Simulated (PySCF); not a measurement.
# C$_{10}$H$_{8}$, SMILES `C1=CC2=CC=CC=CC2=C1`: electronic structure

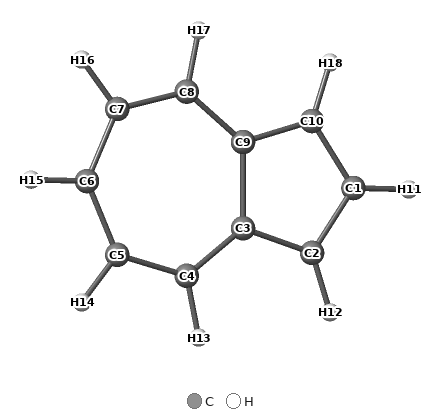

The molecule, with its atoms numbered as below. No frequency check shows the geometry to be a minimum.

Cartesian coordinates (Å):

```
C1      -2.6893    0.0000    0.0000
C2      -1.8866    1.1368    0.0000
C3      -0.5467    0.7436    0.0000
C4       0.5474    1.5877    0.0000
C5       1.8950    1.2576    0.0000
C6       2.4825    0.0000    0.0000
C7       1.8950   -1.2576    0.0000
C8       0.5474   -1.5877    0.0000
C9      -0.5467   -0.7436    0.0000
C10     -1.8866   -1.1368    0.0000
H11     -3.7656   -0.0001    0.0000
H12     -2.2339    2.1539    0.0000
H13      0.3158    2.6478    0.0000
H14      2.5836    2.0940    0.0000
H15      3.5669   -0.0001    0.0000
H16      2.5836   -2.0940    0.0000
H17      0.3158   -2.6478    0.0000
H18     -2.2339   -2.1539    0.0000
```

Part 1: Bonding charge

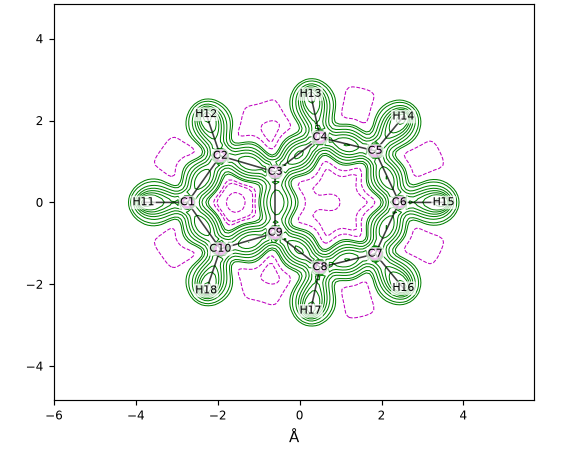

Deformation density (molecule less spherical, spin-averaged free atoms) in the molecular plane; contours at ±0.05 to ±0.8 e/Å³; solid green lines: gain, dashed magenta lines: loss.

Level of theory: PBE0/6-31G* (PySCF), at a geometry from GFN2-xTB.

Question: Describe the bonding that the map shows.

Answer: The five largest and four smallest: C1–H11: +0.68 e/Å³ at the bond critical point (bond length 1.08 Å, Mayer order 0.9). C6–H15: +0.68 e/Å³ at the bond critical point (bond length 1.08 Å, Mayer order 0.9). C4–H13 and C8–H17: +0.68 e/Å³ at the bond critical point (bond length 1.08 Å, Mayer order 0.9). C5–H14 and C7–H16: +0.67 e/Å³ at the bond critical point (bond length 1.08 Å, Mayer order 0.9). C2–H12 and C10–H18: +0.66 e/Å³ at the bond critical point (bond length 1.07 Å, Mayer order 0.9). C6–C7 and C5–C6: +0.60 e/Å³ at the bond critical point (bond length 1.39 Å, Mayer order 1.4). C2–C3 and C9–C10: +0.60 e/Å³ at the bond critical point (bond length 1.40 Å, Mayer order 1.4). C1–C10 and C1–C2: +0.59 e/Å³ at the bond critical point (bond length 1.39 Å, Mayer order 1.4). C3–C9: +0.49 e/Å³ at the bond critical point (bond length 1.49 Å, Mayer order 1.1). In all, 4.0 electrons gather in the regions of gain relative to the promolecule.

Part 2: Local ionisation energy

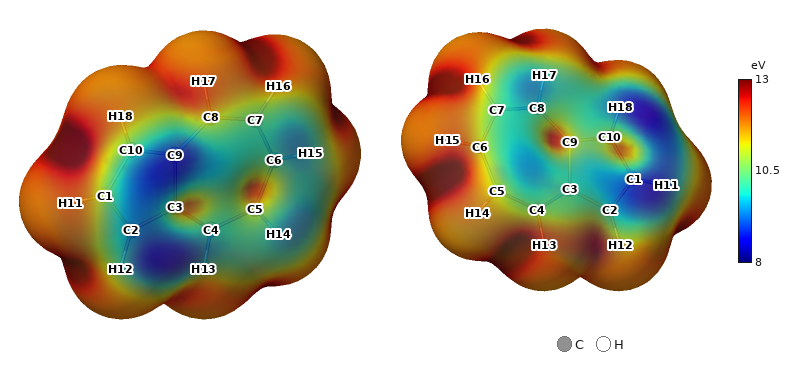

Average local ionisation energy on the surface of electron density 0.001 a.u. (back view left, front view right).

Question: Where are the most loosely bound electrons on this surface?

Answer: The lowest value is 8.6 eV, off the molecular plane, over C2 (2.0 Å), and at like points elsewhere. Further minima include 9.4 eV, off the molecular plane, over C5 (2.0 Å), and at like points elsewhere. For comparison, the highest occupied orbital lies at −5.4 eV.

Question: What volume does the surface enclose, and what is the dipole moment?

Answer: About 168 Å³; the dipole moment is 1.1 D.

Part 3: Localised orbitals

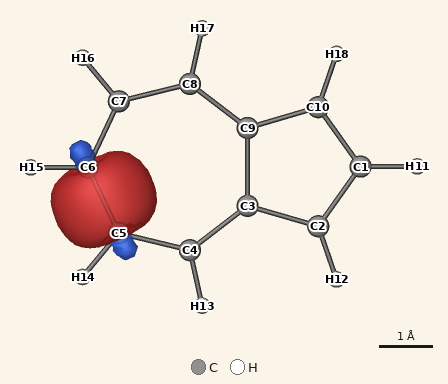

Intrinsic bond orbitals (IBO), occupied; each surface holds about 85 % of the orbital's density. Energies are diagonal elements of the Fock matrix.

Computed with PySCF, B3LYP/def2-SVP, geometry: GFN2-xTB.

Question: What does this orbital represent?

Answer: σ bond C6–C5 (C6 50 %, C5 49 %; −16.6 eV).

Of two timed runs behind this (inputs of 18 atoms), the shorter took 54 s of wall time and the longer 76 s, on one thread of Arm Neoverse N1. The hosts were shared with other jobs, which can slow a run.
